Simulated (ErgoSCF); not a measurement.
**B2 (SMILES B#B) at USlater/cc-pVDZ (Cartesian functions)**

What is the energy change on altering one bond length of B2 at USlater/cc-pVDZ (Cartesian functions)? 

The calculation is run with ErgoSCF 3.8.

### 1 The structure to begin with

The species is B2 (2 atoms), meant as a triplet with charge 0. As SMILES, `B#B`. Geometry: relaxed at GFN2-xTB.

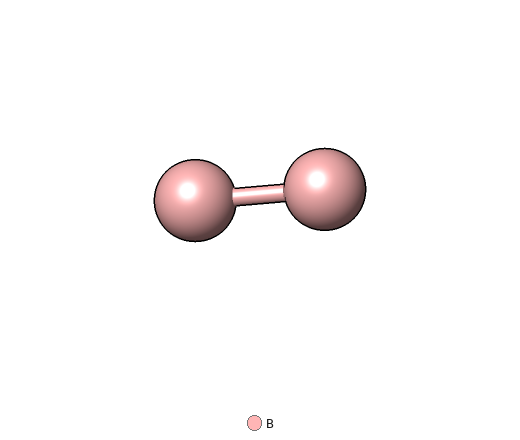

The structure, seen from a chosen angle (boron pink).

### 2 A single-point energy at USlater/cc-pVDZ (Cartesian functions)

geom.xyz reads:

```xyz
2

B      0.000000     0.000000     0.000000
B      0.000000     0.000000     1.405120
```

Started as:

```bash
$ ergo -m geom.xyz -e 'set_nthreads("env")' -e 'tmpdir = "."' -e 'spin_polarization = 2' -e 'use_6_d_functions = 1' -e 'basis = "cc-pVDZ"' -e 'scf.max_number_of_iterations = 80' -e 'scf.output_mulliken_pop = 1' -e 'XC.type = "LMG"' -e 'charge = 0' -e 'scf.use_diagonalization = 1' -e 'run "Slater"'
```

Log, shortened:

```text
[...]
INMA  use_6_d_functions := 1
[...]
INSC Energy   1 =        -19.23413616865
[...]
INDE E_LUMO =         -0.12818175876
[...]
INSC Energy   9 =        -48.21763334609  ( diff     -0.000000000094388 )
[...]
RESC CONVERGED after   9 iterations.
RESC FINAL ENERGY:        -48.21763334609
RESC FINAL <S2> =          2.00598208746
[...]
INSC SCF: dipole_moment_x [atomic units] =      -0.00000000
INSC SCF: dipole_moment_y [atomic units] =      -0.00000000
INSC SCF: dipole_moment_z [atomic units] =       0.00000007
[...]
```

It took 1 s on 1 thread of Arm Neoverse V1, shared host; peak memory 0.26 GiB.

### 3 The distorted shape

input.xyz reads:

```xyz
2

B      0.000000     0.000000    -0.702580
B      0.000000     0.000000     1.405120
```

Started as:

```bash
$ ergo -m input.xyz -e 'set_nthreads(1)' -e 'scf.output_mulliken_pop = 1' -e 'use_6_d_functions = 1' -e 'XC.type = "LMG"' -e 'scf.max_number_of_iterations = 80' -e 'basis = "cc-pVDZ"' -e 'spin_polarization = 2' -e 'tmpdir = "."' -e 'scf.use_diagonalization = 1' -e 'run "Slater"'
```

Log, shortened:

```text
[...]
INMA  use_6_d_functions := 1
[...]
INSC Energy   1 =        -18.78436215702
[...]
INDE E_LUMO =         -0.11797674801
[...]
INSC Energy  10 =        -48.21984387486  ( diff     -0.000000000012705 )
[...]
RESC CONVERGED after  10 iterations.
RESC FINAL ENERGY:        -48.21984387486
RESC FINAL <S2> =          2.00381829347
[...]
INSC SCF: dipole_moment_x [atomic units] =      -0.00000000
INSC SCF: dipole_moment_y [atomic units] =      -0.00000000
INSC SCF: dipole_moment_z [atomic units] =       0.00000000
[...]
```

It took 1.1 s on 1 thread of Arm Neoverse V1, shared host; peak memory 0.26 GiB.

### 4 What came out

Level: USlater/cc-pVDZ (Cartesian functions).

| quantity | value |
| --- | --- |
| first shape: total energy | -48.21763 Eh |
| first shape: dipole moment | 0.00 D |
| first shape: ⟨S²⟩ | 2.006 |
| distorted shape: total energy | -48.21984 Eh |
| distorted shape: dipole moment | 0.00 D |
| distorted shape: ⟨S²⟩ | 2.004 |
| energy change with the B1–B2 bond stretched from 1.405 to 2.108 Å | -0.060 eV |

What this shows: With the B1–B2 bond stretched from 1.405 to 2.108 Å the energy falls by 0.06 eV (5.8 kJ/mol). The first shape isn't relaxed at this level, so the change isn't measured from a minimum.
